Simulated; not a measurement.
# Simulated STM of silicene, 2 layers, AA, part 3 of 3

Aim: Tersoff-Hamann images and vacuum spectra of silicene, 2 layers, AA.

Plane-wave DFT, LDA, built-in PAW (the session's first sound run).

So far, work function, upper face (eV): step 3 (band densities for the images, LDA) 4.82; step 4 (another functional: hamiltonian.xc = "pbe") 4.61.

## (5) Another functional: hamiltonian.xc = "rpbe"

This step: plane-wave DFT, RPBE, built-in PAW; Tersoff-Hamann images, but for the change named below.

The geometry is kept and the functional is RPBE; other changes against the main runs: but for the change named below files.

input.yaml

```yaml
crystal:
  lattice:
    - [3.7020422261, 0.0, 0.0]
    - [-1.851021113, 3.2060626137, 0.0]
    - [0.0, 0.0, 20.6129412689]
  atoms:
    - { symbol: Si, position: [0.6666666667, 0.3333333333, 0.4123623062] }
    - { symbol: Si, position: [0.3333333333, 0.6666666667, 0.4594628112] }
    - { symbol: Si, position: [0.6666666667, 0.3333333333, 0.5405371888] }
    - { symbol: Si, position: [0.3333333333, 0.6666666667, 0.5876376938] }
kpoints:
  mp_grid: { grid: [18, 18, 1] }
hamiltonian:
  xc: rpbe
scf:
  occupations: { method: fermi_dirac, width: 0.05 }
  convergence: { dr2_threshold: 1.0e-09 }
  n_extra_bands: 10
efield:
  axis: 3
  dipole_correction: true
  ramp_position: 0.97
  ramp_width: 0.06
output:
  band_densities: [{ e_range: [-2.0, 0] }, { e_range: [0, 2.0] }]
  write_potential: true
  write_density: true
  volumetric_format: npy
```

Launch:

```
> dft run input.yaml --threads 2 --pin off --max-ram 3072MiB --backend cpu --events-out ev --progress --plain --runs-dir out
```

Numbers of over 12 decimals in the logs are rounded to 6 here.

What it wrote:

```text
[...]
Crystal: 4 atoms, lattice volume = 244.655 Å³
Basis set: ecut = 420 eV, 4785 PW (Γ)
Bands: 18, of which v1, the nominal top of the filled ones, is band 8 counted from 1 (7 counted from 0)
Symmetry: 6 space group operations
k-points: 37 of 324 (time reversal used)
[...]
SCF iter   1: F=—  HF=-2553.577854 eV  |F-HF|=—  |Δ(HF+E_count)|=         —  Δρ=2.35e-3  dr2=5.14e-2  ethr=1.77e-3  p=0.000 e·Å  D=6.55e-15 V/Å  ΔV_dip=-0.00 eV  dr2_dipole=5.32e-8  V_vac-E_F(+/−)=4.29/4.29 eV  ⟨swp⟩=8.5  Hψ=5398  notcnv=0  defer=23
[...]
SCF iter  11: F=-2553.573483 eV  HF=-2553.573483 eV  |F-HF|=7.87e-11  |Δ(HF+E_count)|=   1.03e-9  Δρ=8.16e-8  dr2=8.81e-11  ethr=6.25e-12  p=-0.000 e·Å  D=-1.76e-7 V/Å  ΔV_dip=0.00 eV  dr2_dipole=3.17e-12  V_vac-E_F(+/−)=4.53/4.53 eV  ⟨swp⟩=10.8  Hψ=3697  notcnv=0
SCF 1 converged in 11 iterations: F = -2553.573483 eV  dr2 = 8.81e-11
[...]
SCF converged after 11 iterations
Free energy (F): -2553.573483 eV
[...]
Internal energy: -2553.564523 eV  (E = F + TS)
E sigma→0 (E₀):  -2553.569003 eV
Entropy (-TS):   -0.008960 eV (-2.240 meV/atom)
Fermi energy:    -0.902686 eV
Dipole field:    D = 0.000002 V/Å  (p = 0.000003 e·Å, saw-weighted, corrected)
Work function:   Φ+ = 4.5265 eV   Φ− = 4.5265 eV
[...]
--- Band table (eV; the first three rows and the last of 37) ---
  k-point 0: bands = [... 4 lower, -2.6330, -2.4117, -0.6889, -0.4805, -0.4805, 0.7808, 1.3512, 1.3512, ... 6 higher]
  k-point 1: bands = [... 4 lower, -2.7248, -2.3791, -0.8559, -0.5661, -0.2816, 0.8974, 1.3365, 1.5204, ... 6 higher]
  k-point 2: bands = [... 4 lower, -2.9587, -2.2866, -1.6528, -0.7860, 0.1319, 1.0819, 1.5730, 1.9859, ... 6 higher]
  k-point 36: bands = [... 4 lower, -6.7303, -4.4140, -3.1594, -3.1594, 0.7248, 1.4052, 1.4052, 4.5609, ... 6 higher]
--- Band densities, each state counted as filled ---
  window                                       electrons  max residual (eV)  cut levels
  e_range: [-2, 0]                              3.666667             7.7e-6           0
  e_range: [0, 2]                               2.981481             4.0e-4           0
```

It took 20 s on 2 threads of Arm Neoverse N1, shared host; peak memory 0.49 GiB.

Numbers from this step:

| Item | Value |
| --- | --- |
| energy at zero smearing | -2553.5690 eV |
| work function, upper face | 4.527 eV |
| dipole along the normal | 2.69e-6 e·Å |
| decay constant at -2 V | 1.258 Å⁻¹ |
| decay constant at +2 V | 0.9035 Å⁻¹ |

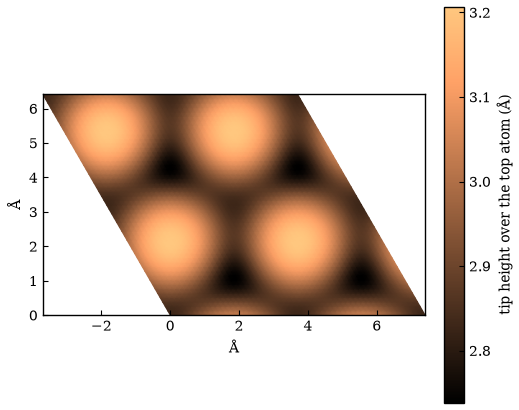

Tip height over the top atom over a1 and a2. Constant current at the density 4.265e-04 e/Å^3, sample bias -2 V. The cell is repeated, with its origin at the lower left corner.

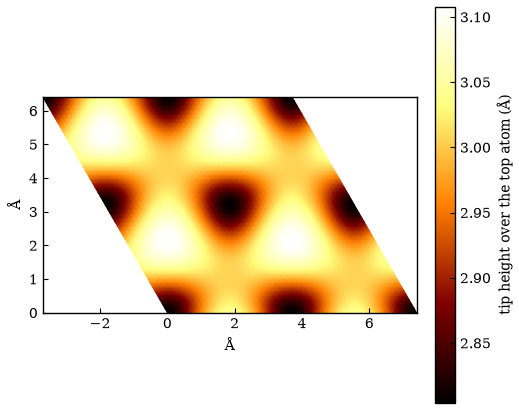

Tip height over the top atom over a1 and a2. Constant current at the density 7.836e-04 e/Å^3, sample bias +2 V. The cell is repeated, with its origin at the lower left corner.

The work function comes to 4.53 eV, -0.29 eV from the first level.

## (6) Another functional: hamiltonian.xc = "hse06"

This step: plane-wave DFT, HSE06, built-in PAW; Tersoff-Hamann images, but for the change named below.

The geometry is kept and the functional is HSE06; other changes against the main runs: but for the change named below files and k-mesh 18×18×1 → 8×8×1.

Changes to input.yaml since step 5:

```diff
@@ -11,5 +11,5 @@
 kpoints:
-  mp_grid: { grid: [18, 18, 1] }
+  mp_grid: { grid: [8, 8, 1] }
 hamiltonian:
-  xc: rpbe
+  xc: hse06
 scf:
```

What it wrote:

```text
[...]
Crystal: 4 atoms, lattice volume = 244.655 Å³
Basis set: ecut = 420 eV, 4785 PW (Γ)
Bands: 18, of which v1, the nominal top of the filled ones, is band 8 counted from 1 (7 counted from 0)
Symmetry: 6 space group operations
k-points: 10 of 64 (time reversal used)
[...]
k-point 9: bands = [... 4 lower, -7.4353, -4.8744, -4.1684, -3.2880, 0.9451, 1.4195, 1.9109, 3.2396, ... 6 higher]
--- Band densities, each state counted as filled ---
  window                                       electrons  max residual (eV)  cut levels
  e_range: [-2, 0]                              3.218750             6.9e-5           0
  e_range: [0, 2]                               2.250000             6.1e-4           0
[key lines of the parts left out:]
Free energy (F): -2542.761057 eV
Fermi energy:    -1.111396 eV
Dipole field:    D = -0.000000 V/Å  (p = -0.000000 e·Å, saw-weighted, corrected)
Work function:   Φ+ = 4.7502 eV   Φ− = 4.7502 eV
```

Wall time 2 min (2 threads); peak memory 2.7 GiB.

The work function comes to 4.75 eV, -0.07 eV from the first level.

## (7) A changed input

This step: plane-wave DFT, LDA, built-in PAW; Tersoff-Hamann images.

A run with a changed input: it repeats the earlier run that gave the images with kpoints.mp_grid.grid from [18, 18, 1] to [5, 5, 1]; its output block differs too.

Changes to input.yaml since step 6:

```diff
@@ -11,5 +11,5 @@
 kpoints:
-  mp_grid: { grid: [8, 8, 1] }
+  mp_grid: { grid: [5, 5, 1] }
 hamiltonian:
-  xc: hse06
+  xc: lda
 scf:
```

What it wrote:

```text
[...]
Crystal: 4 atoms, lattice volume = 244.655 Å³
Basis set: ecut = 420 eV, 4785 PW (Γ)
Bands: 18, of which v1, the nominal top of the filled ones, is band 8 counted from 1 (7 counted from 0)
Symmetry: 6 space group operations
k-points: 5 of 25 (time reversal used)
[...]
SCF iter   1: F=—  HF=-2432.341667 eV  |F-HF|=—  |Δ(HF+E_count)|=         —  Δρ=2.25e-3  dr2=1.46e-2  ethr=1.77e-3  p=0.000 e·Å  D=6.55e-15 V/Å  ΔV_dip=-0.00 eV  dr2_dipole=2.81e-7  V_vac-E_F(+/−)=4.84/4.84 eV  ⟨swp⟩=8.6  Hψ=705  notcnv=0  defer=3
[...]
SCF iter   8: F=-2432.340516 eV  HF=-2432.340516 eV  |F-HF|=3.81e-10  |Δ(HF+E_count)|=   1.00e-8  Δρ=3.12e-7  dr2=6.01e-10  ethr=6.25e-12  p=-0.000 e·Å  D=-8.77e-7 V/Å  ΔV_dip=0.00 eV  dr2_dipole=4.18e-11  V_vac-E_F(+/−)=5.01/5.01 eV  ⟨swp⟩=12.0  Hψ=446  notcnv=0
SCF 1 converged in 8 iterations: F = -2432.340516 eV  dr2 = 6.01e-10
[...]
SCF converged after 8 iterations
Free energy (F): -2432.340516 eV
[...]
Internal energy: -2432.312654 eV  (E = F + TS)
E sigma→0 (E₀):  -2432.326585 eV
Entropy (-TS):   -0.027862 eV (-6.966 meV/atom)
Fermi energy:    -1.401066 eV
Dipole field:    D = 0.000007 V/Å  (p = 0.000009 e·Å, saw-weighted, corrected)
Work function:   Φ+ = 5.0137 eV   Φ− = 5.0139 eV
[...]
--- Band table (eV; the first three rows and the last of 5) ---
  k-point 0: bands = [... 4 lower, -2.8275, -2.7022, -1.0467, -0.7197, -0.7197, 0.5061, 1.1297, 1.1297, ... 6 higher]
  k-point 1: bands = [... 4 lower, -3.6312, -3.4028, -2.3090, -1.4779, -0.4804, 1.0989, 1.4833, 2.3532, ... 6 higher]
  k-point 2: bands = [... 4 lower, -4.8956, -4.4354, -2.3707, -2.2515, -1.4031, -0.0447, 1.0967, 1.8139, ... 6 higher]
  k-point 4: bands = [... 4 lower, -6.3352, -4.1146, -3.9381, -2.9208, 0.4061, 1.1055, 1.3965, 1.6137, ... 6 higher]
--- Band densities, each state counted as filled ---
  window                                       electrons  max residual (eV)  cut levels
  e_range: [-2, 0]                              4.080000             8.6e-6           0
  e_range: [0, 2]                               2.240000             4.9e-4           0
```

Wall time 3.2 s (2 threads); peak memory 0.34 GiB; 5.4 s of CPU time.

```csv
quantity,this run,earlier run,difference
"work function, upper face (eV)",5.014,4.820,0.19
decay constant at -2 V (Å⁻¹),1.300,1.298,0.0023
"corrugation at -2 V, setpoint from 3 Å (Å)",0.4306,0.4226,0.0080
decay constant at +2 V (Å⁻¹),1.020,1.007,0.013
"corrugation at +2 V, setpoint from 3 Å (Å)",0.2990,0.2494,0.050
```

What moves beyond 0.01 in its unit (for the dipole 0.5 % and 5e-5 e·Å, for corrugations under 0.1 Å a tenth of their size): work function, upper face (+0.194 eV), corrugation at +2 V, setpoint from 3 Å (+0.0497 Å) and decay constant at +2 V (+0.0133 Å⁻¹).

The change shows in the results, which are not taken further.

## (8) A changed input: scf.mixing.algorithm = "msr1" and scf.mixing.beta = 0.1

Another changed input: it repeats the earlier run that gave the images with scf.mixing.algorithm to msr1 and scf.mixing.beta to 0.1; its output block differs too.

Changes to input.yaml since step 7:

```diff
@@ -11,3 +11,3 @@
 kpoints:
-  mp_grid: { grid: [5, 5, 1] }
+  mp_grid: { grid: [18, 18, 1] }
 hamiltonian:
@@ -18,2 +18,3 @@
   n_extra_bands: 10
+  mixing: { algorithm: msr1, beta: 0.1 }
 efield:
```

What it wrote:

```text
[...]
Crystal: 4 atoms, lattice volume = 244.655 Å³
Basis set: ecut = 420 eV, 4785 PW (Γ)
Bands: 18, of which v1, the nominal top of the filled ones, is band 8 counted from 1 (7 counted from 0)
Symmetry: 6 space group operations
k-points: 37 of 324 (time reversal used)
[...]
SCF iter   1: F=—  HF=-2432.404735 eV  |F-HF|=—  |Δ(HF+E_count)|=         —  Δρ=2.33e-3  dr2=2.29e-2  ethr=1.77e-3  p=0.000 e·Å  D=6.55e-15 V/Å  ΔV_dip=-0.00 eV  dr2_dipole=5.25e-8  V_vac-E_F(+/−)=4.63/4.63 eV  ⟨swp⟩=8.8  Hψ=5472  notcnv=0  defer=30
[...]
SCF iter  10: F=-2432.402229 eV  HF=-2432.402229 eV  |F-HF|=1.41e-11  |Δ(HF+E_count)|=   7.45e-9  Δρ=2.77e-7  dr2=6.03e-10  ethr=6.25e-12  p=-0.000 e·Å  D=-2.85e-7 V/Å  ΔV_dip=0.00 eV  dr2_dipole=4.17e-12  V_vac-E_F(+/−)=4.82/4.82 eV  ⟨swp⟩=12.8  Hψ=4002  notcnv=0
SCF 1 converged in 10 iterations: F = -2432.402229 eV  dr2 = 6.03e-10
[...]
SCF converged after 10 iterations
Free energy (F): -2432.402229 eV
[...]
Internal energy: -2432.392461 eV  (E = F + TS)
E sigma→0 (E₀):  -2432.397345 eV
Entropy (-TS):   -0.009768 eV (-2.442 meV/atom)
Fermi energy:    -1.202038 eV
Dipole field:    D = 0.000002 V/Å  (p = 0.000003 e·Å, saw-weighted, corrected)
Work function:   Φ+ = 4.8195 eV   Φ− = 4.8195 eV
[...]
--- Band table (eV; the first three rows and the last of 37) ---
  k-point 0: bands = [... 4 lower, -2.8482, -2.7043, -1.0741, -0.7233, -0.7233, 0.5045, 1.1064, 1.1064, ... 6 higher]
  k-point 1: bands = [... 4 lower, -2.9396, -2.6682, -1.1057, -0.8082, -0.6458, 0.6211, 1.0806, 1.2744, ... 6 higher]
  k-point 2: bands = [... 4 lower, -3.1724, -2.5724, -1.9094, -1.0264, -0.2025, 0.8021, 1.2785, 1.7367, ... 6 higher]
  k-point 36: bands = [... 4 lower, -6.9639, -4.6650, -3.3879, -3.3879, 0.4125, 1.1069, 1.1069, 4.1331, ... 6 higher]
--- Band densities, each state counted as filled ---
  window                                       electrons  max residual (eV)  cut levels
  e_range: [-2, 0]                              3.777778             8.9e-6           0
  e_range: [0, 2]                               2.944444             4.9e-4           0
```

The job ended after 20 s (2 threads; peak memory 0.47 GiB; 38 s of CPU time).

This step gave:

```yaml
energy_at_zero_smearing: -2432.3973 eV
work_function_upper_face: 4.819 eV
dipole_along_the_normal: 2.97e-6 e·Å
decay_constant_at_minus_2_v: 1.298 Å⁻¹
decay_constant_at_plus_2_v: 1.007 Å⁻¹
```

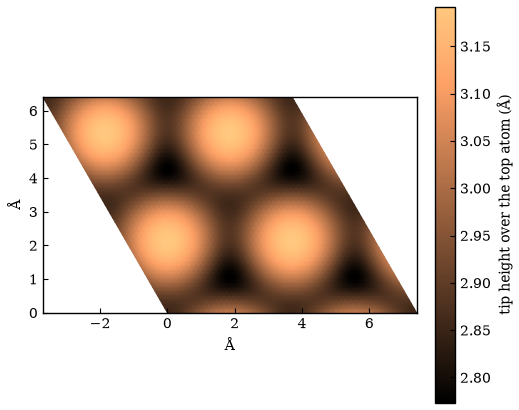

Tip height over the top atom over a1 and a2. Constant current at the density 4.050e-04 e/Å^3, sample bias -2 V. The cell is repeated, with its origin at the lower left corner.

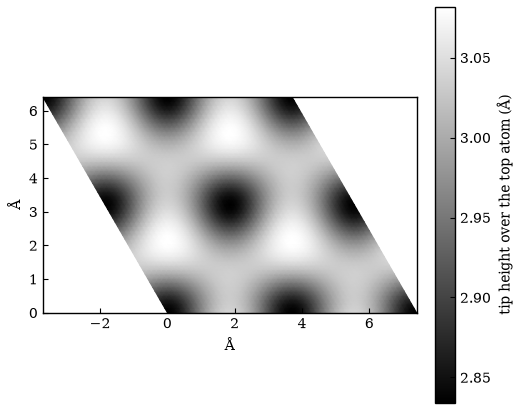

Tip height over the top atom over a1 and a2. Constant current at the density 6.129e-04 e/Å^3, sample bias +2 V. The cell is repeated, with its origin at the lower left corner.

```csv
quantity,this run,earlier run,difference
"work function, upper face (eV)",4.819,4.820,-8.9e-5
decay constant at -2 V (Å⁻¹),1.298,1.298,9.5e-6
"corrugation at -2 V, setpoint from 3 Å (Å)",0.4226,0.4226,2.8e-6
decay constant at +2 V (Å⁻¹),1.007,1.007,5.4e-5
"corrugation at +2 V, setpoint from 3 Å (Å)",0.2494,0.2494,2.6e-5
```

Nothing in the table moves by 0.01 in its unit. The run took 10 SCF cycles against 9.

## (9) Summary of results

| Item | Value |
| --- | --- |
| work function | 4.82 eV |
| filled states, sample bias -1.2 V, setpoint the mean density at 3 Å | corrugation 0.44 Å, highest over Si |
| filled states, sample bias -1.2 V, setpoint the mean density at 5 Å | corrugation 0.11 Å, highest over Si |
| filled states, sample bias -2 V, setpoint the mean density at 3 Å | corrugation 0.42 Å, highest over Si |
| filled states, sample bias -2 V, setpoint the mean density at 5 Å | corrugation 0.10 Å, highest over Si |
| filled states, sample bias -2.8 V, setpoint the mean density at 3 Å | corrugation 0.42 Å, highest over Si |
| filled states, sample bias -2.8 V, setpoint the mean density at 5 Å | corrugation 0.11 Å, highest over Si |
| empty states, sample bias +1.2 V, setpoint the mean density at 3 Å | corrugation 0.23 Å, highest over Si |
| empty states, sample bias +1.2 V, setpoint the mean density at 5 Å | corrugation 0.098 Å, highest over Si |
| empty states, sample bias +2 V, setpoint the mean density at 3 Å | corrugation 0.25 Å, highest over Si |
| empty states, sample bias +2 V, setpoint the mean density at 5 Å | corrugation 0.053 Å, highest over Si |
| empty states, sample bias +2.8 V, setpoint the mean density at 3 Å | corrugation 0.29 Å, highest over Si |
| empty states, sample bias +2.8 V, setpoint the mean density at 5 Å | corrugation 0.055 Å, highest over Si |

What this shows: The bright spots lie over Si in the filled states and over Si in the empty states, with corrugations from 0.053 to 0.44 Å. Between 3 and 5 Å the density falls as exp(−2κz) with κ from 0.90 to 1.30 Å⁻¹, so the current drops by a factor of 6.1 to 13 per ångström. The Tersoff-Hamann model takes an s-wave tip and leaves out forces between tip and sample.

[Logs are printed without paths, hosts, clocks, repeated set-up lines and the standing remarks that a program may print on its own settings, such as how far it seeks lower states.]

[Hosts, paths, dates, database ids (printed as entryN), source tags and the programs' standing remarks are cut or masked in the printed files.]
